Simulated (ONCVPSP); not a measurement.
**Pseudopotential generation, with input and output: Md**

System: mendelevium (Md, Z = 101), core [Xe] 4f14 5d10, reference valence 5f13 6s2 6p6 (an ion of charge +2), valence charge 23.
Method: ONCV potential, PBE, scalar-relativistic, made with ONCVPSP 4.0.1.

Input:
```
# ATOM AND REFERENCE CONFIGURATION
# atsym  z   nc   nv     iexc    psfile
  Md 101.00   13    3        4      upf
#
#   n    l    f
    1    0    2.00
    2    0    2.00
    2    1    6.00
    3    0    2.00
    3    1    6.00
    3    2   10.00
    4    0    2.00
    4    1    6.00
    4    2   10.00
    4    3   14.00
    5    0    2.00
    5    1    6.00
    5    2   10.00
    5    3   13.00
    6    0    2.00
    6    1    6.00
#
# PSEUDOPOTENTIAL AND OPTIMIZATION
# lmax
    3
#
#   l,   rc,      ep,       ncon, nbas, qcut
    0    2.05    0.00    3    8    7.00
    1    1.50    0.00    3    8    4.90
    2    1.80    0.18    4    9    6.20
    3    0.95    0.00    4    8   10.60
#
# LOCAL POTENTIAL
# lloc, lpopt,  rc(5),   dvloc0
    4    5    0.90    6.00
#
# VANDERBILT-KLEINMAN-BYLANDER PROJECTORs
# l, nproj, debl
    0    2    2.70
    1    1    2.10
    2    2    3.40
    3    2    1.80
#
# MODEL CORE CHARGE
# icmod, fcfact, rcfact
    3    5.75    1.70
#
# LOG DERIVATIVE ANALYSIS
# epsh1, epsh2, depsh
   -4.00    5.00    0.02
#
# OUTPUT GRID
# rlmax, drl
    6.00    0.01
#
# TEST CONFIGURATIONS
# ncnf
    4
# nvcnf
#   n    l    f
    4
    5    3   13.00
    6    0    2.00
    6    1    6.00
    7    0    2.00
#
    4
    5    3   13.00
    6    0    2.00
    6    1    6.00
    7    0    1.00
#
    3
    5    3   12.00
    6    0    2.00
    6    1    6.00
#
    5
    5    3   12.00
    6    0    2.00
    6    1    6.00
    6    2    1.00
    7    0    2.00
#
```

Launched with:
```bash
oncvpsp.x < Md.dat > Md.out
```

Log (extracts):
```
ONCVPSP  (Optimized Norm-Conservinng Vanderbilt PSeudopotential)
scalar-relativistic version 4.0.1

#   n    l    f        energy (Ha)
    1    0    2.00    -5.3914081E+03
    2    0    2.00    -1.0464444E+03
    2    1    6.00    -8.3455190E+02
    3    0    2.00    -2.7212267E+02
    3    1    6.00    -2.1462025E+02
    3    2   10.00    -1.7236741E+02
    4    0    2.00    -7.3275053E+01
    4    1    6.00    -5.4602199E+01
    4    2   10.00    -3.8499307E+01
    4    3   14.00    -2.2318693E+01
    5    0    2.00    -1.7278597E+01
    5    1    6.00    -1.1284282E+01
    5    2   10.00    -5.7480420E+00
    5    3   13.00    -7.4677306E-01
    6    0    2.00    -2.8315837E+00
    6    1    6.00    -1.4774029E+00

Reference configufation results
  iterations    28
  all-electron total energy (Ha)   -3.56532821D+04

Begin loop to  construct optimized pseudo wave functions
and semi-local pseudopoentials for all angular momenta

WARNING wellstate: moderately localized bound state found for n= 7 l=  0
WARNING scattering state with energy  0.05000000
WARNING will be used for the first projector

   Wellstate for l =  0  n =  8
     eigenvalue =   0.0500
     asymptotic potential =   0.5500
     half-point radius =  5.3034

Calculating optimized projector #   1

 for l=   0

    Fraction of norm inside rc  0.967467
    Optimizing pswf for qcut=   6.99 a_B^-1,  ecut=  24.44 Ha
    Residual kinetic energy error=  8.89D-08 Ha

    Energy error per electron        Cutoff
         Ha          eV             Ha
         0.01000     0.27211       11.41
         0.00100     0.02721       15.14
         0.00010     0.00272       18.15
         0.00001     0.00027       20.35

Calculating optimized projector #   2

 for l=   0

    Fraction of norm inside rc  0.078252
    Optimizing pswf for qcut=   6.99 a_B^-1,  ecut=  24.44 Ha
    Residual kinetic energy error=  8.29D-08 Ha

    Energy error per electron        Cutoff
         Ha          eV             Ha
         0.01000     0.27211        9.36
         0.00100     0.02721       14.05
         0.00010     0.00272       17.50
         0.00001     0.00027       20.14

Calculating optimized projector #   1

 for l=   1

    Fraction of norm inside rc  0.485753
    Optimizing pswf for qcut=   4.91 a_B^-1,  ecut=  12.06 Ha
    Residual kinetic energy error=  6.45D-03 Ha

    Energy error per electron        Cutoff
         Ha          eV             Ha
         0.01000     0.27211       10.69
         0.00100     0.02721       63.80
         0.00010     0.00272      128.72

WARNING wellstate: moderately localized bound state found for n= 6 l=  2
WARNING scattering state with energy  0.05000000
WARNING will be used for the first projector

   Wellstate for l =  2  n =  7
     eigenvalue =   0.0500
     asymptotic potential =   0.5500
     half-point radius =  5.6102

   Wellstate for l =  2  n =  9
     eigenvalue =   3.4500
     asymptotic potential =   3.9500
     half-point radius =  3.8400

Calculating optimized projector #   1

 for l=   2

    Fraction of norm inside rc  0.110750
    Optimizing pswf for qcut=   6.19 a_B^-1,  ecut=  19.16 Ha
    Residual kinetic energy error=  8.17D-06 Ha

    Energy error per electron        Cutoff
         Ha          eV             Ha
         0.01000     0.27211        4.76
         0.00100     0.02721        7.37
         0.00010     0.00272       15.23
         0.00001     0.00027       19.18

Calculating optimized projector #   2

 for l=   2

    Fraction of norm inside rc  0.058895
    Optimizing pswf for qcut=   6.19 a_B^-1,  ecut=  19.16 Ha
    Residual kinetic energy error=  1.17D-04 Ha

    Energy error per electron        Cutoff
         Ha          eV             Ha
         0.01000     0.27211        7.76
         0.00100     0.02721       14.25
         0.00010     0.00272       20.01
         0.00001     0.00027       89.08

   Wellstate for l =  3  n =  6
     eigenvalue =   1.0532
     asymptotic potential =   1.5532
     half-point radius =  2.5147

Calculating optimized projector #   1

 for l=   3

    Fraction of norm inside rc  0.477468
    Optimizing pswf for qcut=  10.60 a_B^-1,  ecut=  56.14 Ha
    Residual kinetic energy error=  4.65D-02 Ha

    Energy error per electron        Cutoff
         Ha          eV             Ha
         0.01000     0.27211      107.67
         0.00100     0.02721      279.71
         0.00010     0.00272      318.43
         0.00001     0.00027      470.46

Calculating optimized projector #   2

 for l=   3

    Fraction of norm inside rc  0.063759
    Optimizing pswf for qcut=  10.60 a_B^-1,  ecut=  56.14 Ha
    Residual kinetic energy error=  1.01D-02 Ha

    Energy error per electron        Cutoff
         Ha          eV             Ha
         0.01000     0.27211       56.07
         0.00100     0.02721      101.01
         0.00010     0.00272      345.23
         0.00001     0.00027      399.64

Construct Vanderbilt / Kleinmman-Bylander projectors

B matrix Hermiticity error, ll=   0
   1   2   -3.5293E-04

  Orthonormal projector coefficients  1.9596E+01  1.6549E+00

B matrix Hermiticity error, ll=   2
   1   2   -1.6825E-04

  Orthonormal projector coefficients  1.0480E+01  9.8216E-01

B matrix Hermiticity error, ll=   3
   1   2    4.2779E-04

  Orthonormal projector coefficients -1.1989E+02 -5.6509E+00

Model core correction analysis
  based on d2Exc/dn_idn_j

d2excae - all-electron derivatives

   -1.551865D-02   -1.434291D-02   -1.040549D-02
   -1.434280D-02   -2.136582D-02   -1.669613D-02
   -1.040533D-02   -1.669604D-02   -2.001937D-02

d2excps - pseudofunction derivatives with no core correction

   -2.625790D-02   -2.133988D-02   -1.313711D-02
   -2.133998D-02   -2.195063D-02   -1.700418D-02
   -1.313699D-02   -1.700408D-02   -2.036504D-02

rms 2nd derivative error    5.042316E-03

rmatch, rhocmatch    0.8761   23.2468

Teter function model core charge with specified parameters

d2excps - pseudofunction derivatives with core correction

   -1.318010D-02   -1.132669D-02   -8.381096D-03
   -1.132668D-02   -1.241550D-02   -1.108159D-02
   -8.381048D-03   -1.108153D-02   -1.516117D-02

rms 2nd derivative error    4.697701E-03

Pseudoatom total energy -183.962719

Diagnostic tests using Vanderbilt-Kleinman-Bylander pseudopotentials
  1 or more projectors used as specified by nproj input data

   l    rcore       rmatch      e in        delta e   norm test  slope test

   0   2.0610139   2.1235908  -2.8315837   0.0000031   1.0002184   1.0002070
   0   2.0610139   2.1235908   0.0500000   0.0000302   1.0002028   1.0002028

   1   1.5010251   1.5465995  -1.4774029   0.0002467   1.0000343   1.0007895

   2   1.8068635   1.8617238   0.0500000   0.0000115   1.0001354   1.0001354
   2   1.8068635   1.8617238   3.4500000   0.0000117   1.0012258   1.0012258

   3   0.9526676   0.9815927  -0.7467731   0.0000763   1.0003013   1.0000798
   3   0.9526676   0.9815927   1.0532269  -0.0001738   1.0008429   1.0008429

 Testing for bound ghosts
   n   l    E NL Schr. Eq   E Basis Diag.   E Cutoff

       0                      -13.424604     62.41  WARNING - GHOST(-)
   1   0       -2.831581       -2.831544     62.41

       1                       -6.829229     98.28  WARNING - GHOST(-)
   2   1       -1.477156       -1.476059     98.28

   3   2       -0.476649       -0.460487    135.61

   4   3       -0.746697       -0.723815    427.43

 Testing for highly-localized positive-energy ghosts
       l    <radius>/rc     E Basis Diag.   E Cutoff

       2        0.304679        3.965088    135.61  WARNING - GHOST(+)

       3        0.943568       96.396825    427.43  WARNING - GHOST(+)

       3        0.941547      176.275262    427.43  WARNING - GHOST(+)

Test configuration 0

   n   l     f        eae           eps        diff
   1   0  2.0000-5391.40813949
   2   0  2.0000-1046.44444750
   2   1  6.0000 -834.55190271
   3   0  2.0000 -272.12266908
   3   1  6.0000 -214.62024555
   3   2 10.0000 -172.36740523
   4   0  2.0000  -73.27505294
   4   1  6.0000  -54.60219918
   4   2 10.0000  -38.49930719
   4   3 14.0000  -22.31869314
   5   0  2.0000  -17.27859717
   5   1  6.0000  -11.28428234
   5   2 10.0000   -5.74804203
   5   3 13.0000   -0.74677306   -0.74669676    7.63D-05
   6   0  2.0000   -2.83158372   -2.83158061    3.11D-06
   6   1  6.0000   -1.47740290   -1.47715619    2.47D-04

    Total energies and differences
      AE_ref= -3.56532821D+04  AE_tst= -3.56532821D+04  dif=  0.00D+00
      PS_ref= -1.83962719D+02  PS_tst= -1.83962719D+02  dif=  2.84D-13
      PSP excitation error= -2.84D-13

Test configuration 1

   n   l     f        eae           eps        diff
   1   0  2.0000-5390.85750574
   2   0  2.0000-1045.89618287
   2   1  6.0000 -834.00363976
   3   0  2.0000 -271.57640343
   3   1  6.0000 -214.07400269
   3   2 10.0000 -171.82111913
   4   0  2.0000  -72.72851340
   4   1  6.0000  -54.05561797
   4   2 10.0000  -37.95274994
   4   3 14.0000  -21.77234377
   5   0  2.0000  -16.73182361
   5   1  6.0000  -10.73702552
   5   2 10.0000   -5.19999247
   5   3 13.0000   -0.19793463   -0.19752855    4.06D-04
   6   0  2.0000   -2.27891998   -2.27949935   -5.79D-04
   6   1  6.0000   -0.92818090   -0.92821449   -3.36D-05
   7   0  2.0000   -0.15017472   -0.15005739    1.17D-04

    Total energies and differences
      AE_ref= -3.56532821D+04  AE_tst= -3.56540022D+04  dif= -7.20D-01
      PS_ref= -1.83962719D+02  PS_tst= -1.84683079D+02  dif= -7.20D-01
      PSP excitation error=  3.01D-04

Test configuration 2

   n   l     f        eae           eps        diff
   1   0  2.0000-5391.11243123
   2   0  2.0000-1046.15022150
   2   1  6.0000 -834.25767969
   3   0  2.0000 -271.82968120
   3   1  6.0000 -214.32727234
   3   2 10.0000 -172.07440531
   4   0  2.0000  -72.98190133
   4   1  6.0000  -54.30902385
   4   2 10.0000  -38.20614767
   4   3 14.0000  -22.02566137
   5   0  2.0000  -16.98532180
   5   1  6.0000  -10.99072172
   5   2 10.0000   -5.45402056
   5   3 13.0000   -0.45249402   -0.45208759    4.06D-04
   6   0  2.0000   -2.53505276   -2.53528594   -2.33D-04
   6   1  6.0000   -1.18354198   -1.18336792    1.74D-04
   7   0  1.0000   -0.35572857   -0.35557491    1.54D-04

    Total energies and differences
      AE_ref= -3.56532821D+04  AE_tst= -3.56537520D+04  dif= -4.70D-01
      PS_ref= -1.83962719D+02  PS_tst= -1.84432797D+02  dif= -4.70D-01
      PSP excitation error=  2.56D-04

Test configuration 3

   n   l     f        eae           eps        diff
   1   0  2.0000-5392.01031795
   2   0  2.0000-1047.05572702
   2   1  6.0000 -835.16288792
   3   0  2.0000 -272.74335020
   3   1  6.0000 -215.24097703
   3   2 10.0000 -172.98791294
   4   0  2.0000  -73.89436975
   4   1  6.0000  -55.22113565
   4   2 10.0000  -39.11825577
   4   3 14.0000  -22.93866888
   5   0  2.0000  -17.89507337
   5   1  6.0000  -11.89692537
   5   2 10.0000   -6.35322908
   5   3 12.0000   -1.31483222   -1.31767214   -2.84D-03
   6   0  2.0000   -3.38007609   -3.38679348   -6.72D-03
   6   1  6.0000   -1.97898651   -1.98005378   -1.07D-03

    Total energies and differences
      AE_ref= -3.56532821D+04  AE_tst= -3.56522548D+04  dif=  1.03D+00
      PS_ref= -1.83962719D+02  PS_tst= -1.82935969D+02  dif=  1.03D+00
      PSP excitation error=  5.86D-04

Test configuration 4

psatom: WARNING lschvkbb convergence error n,l,iter=   3   2  48
ea(ii),et,emin,emax -1.262136E-01 -1.135922E-01 -1.135922E-01 -1.135922E-01
run_config: WARNING for fully non-local PS atom, stg. 2
 WARNING no output for configuration 5
```

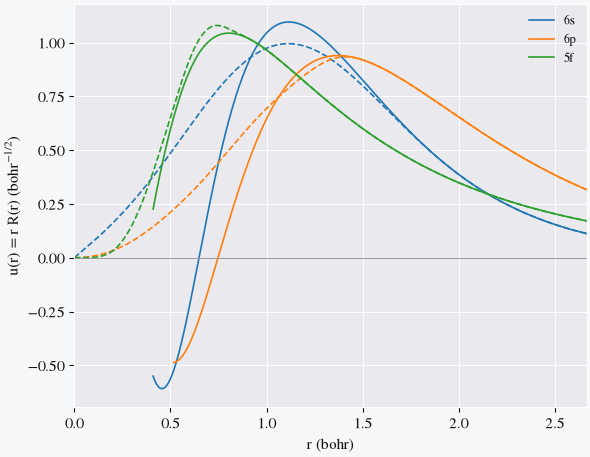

Figure 1. Pseudo-waves (dashed) against the all-electron radial functions (solid). The innermost oscillations of some all-electron curves aren't drawn. Reference configuration 5f13 6s2 6p6.

- Matching radii: 6s at 2.05 bohr; 6p at 1.50 bohr; 5f at 0.95 bohr. The curves merge smoothly, so the plot gives these only roughly.
- Nodes of the pseudo-waves: 6s has no node; 6p has no node; 5f has no node. The potential isn't sound: its ghost test gives GHOST(-) flagged for s at -365.3 eV, p at -185.8 eV; GHOST(+) flagged for d at 107.9 eV (flags above 300 eV left out).

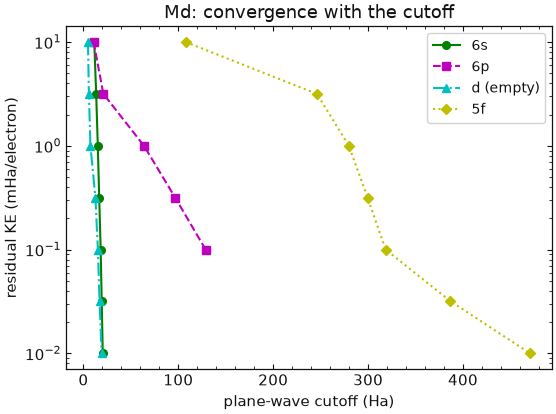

Figure 2. Residual kinetic energy of the pseudo-waves (the first of each channel, and further valence shells) beyond the plane-wave cutoff, as the generator prints it.

- Hardest wave at 1 mHa per electron: 5f, with rc = 0.95 bohr and qcut = 10.6 1/bohr. The optimisation minimises, but can't always remove, the kinetic energy above qcut²/2 = 56.2 Ha, and a larger rc would as a rule soften the wave at some cost in transferability.
- Cutoffs for 1 mHa per electron: 5f: 280 Ha; 6p: 64 Ha; 6s: 15 Ha; d (empty): 7.4 Ha.
- Cutoffs for the occupied states: 280 Ha for 1 mHa and 318 Ha for 0.1 mHa per electron. The first is set by 5f.

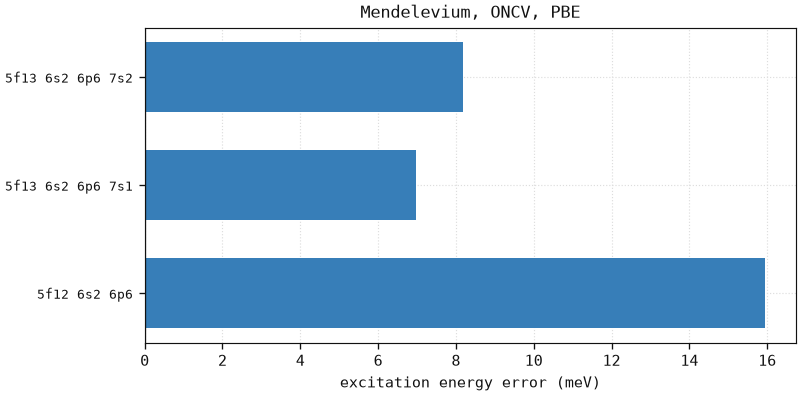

Figure 3. Errors, all-electron minus pseudo, of the energies of valence configurations relative to the unpolarised reference 5f13 6s2 6p6. Not all tests gave a result: 1 of 4 tests not solved.

- Worst configuration: 5f12 6s2 6p6 (charge +3): the error is +16 meV on an all-electron energy of +27.96 eV relative to the reference, or 0.057 %.
- Errors in meV: 5f13 6s2 6p6 7s2: +8.2; 5f13 6s2 6p6 7s1: +7.0; 5f12 6s2 6p6: +16.

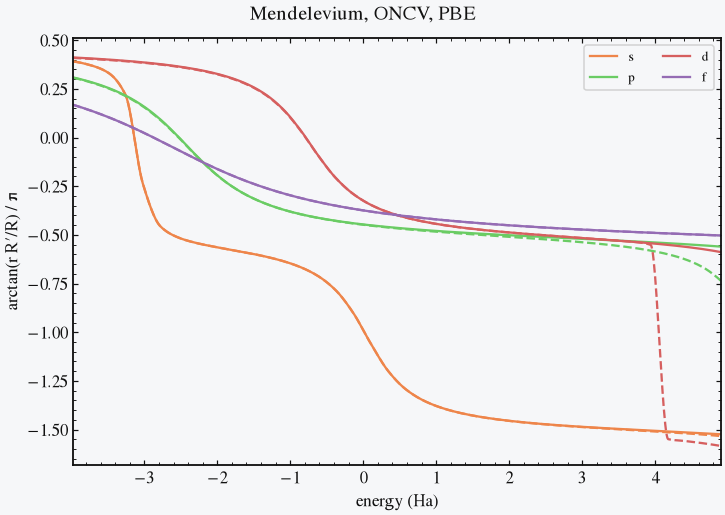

Figure 4. Unwrapped phase arctan(r R′/R) in units of π against energy, all-electron (solid) and pseudo (dashed); the pseudo phase is matched to the all-electron one at the reference energy. Here R(r) is the radial function. A near-vertical step is a level narrower than the spacing of the points behind the curves.

- Ghost states: Going away from the reference energies, the phases part by more than π/2 in: d at about 4.1 Ha (above its reference energy, pseudo phase lower, at the flagged ghost). Such a step is either a state that only one of the two atoms has or an ordinary level shifted in energy. The separate test gives: GHOST(-) flagged for s at -365.3 eV, p at -185.8 eV; GHOST(+) flagged for d at 107.9 eV (flags above 300 eV left out). The bound ghosts lie below the range of the plot.
- Range over which the phases agree within 0.05 rad: s: over the whole range drawn; p: up to about 2.9 Ha; d: up to about 4.0 Ha; f: over the whole range drawn.

Summary:

- outcome: generated, with a ghost state
- cutoffs needed: 280 Ha and 318 Ha (the cutoffs at which the residual kinetic energy of the hardest occupied pseudo-wave falls to 1 and 0.1 mHa per electron)
- ghost test: GHOST(-) flagged for s at -365.3 eV, p at -185.8 eV; GHOST(+) flagged for d at 107.9 eV (flags above 300 eV left out)
- configuration tests: 1 of 4 tests not solved
- rms error of d²Exc/dni dnj: 5.04 mHa without and 4.70 mHa with the model core
- largest excitation error among the tests solved: +16 meV (all-electron minus pseudo) for 5f12 6s2 6p6
- range over which the phases arctan(r R′/R) at the test radius agree within 0.05 rad (a looser test near the poles than one of phase shifts): s: over the whole range computed; p: up to about 2.9 Ha; d: up to about 4.0 Ha; f: over the whole range computed
- hardware: 1 CPU thread, shared host
- wall time: 7.7 s

Remarks:

The potential has a bound ghost state, so it can't be used as it stands. The scattering phases part by more than π/2 and stay apart in d from about 4.1 Ha: a level there is either far displaced or one that only the pseudo-atom has. Warnings of the program, in the generation or the tests: wellstate: moderately localized bound state found for n= 6 l= 2; wellstate: moderately localized bound state found for n= 7 l= 0; psatom: WARNING lschvkbb convergence error n,l,iter= 3 2 48.
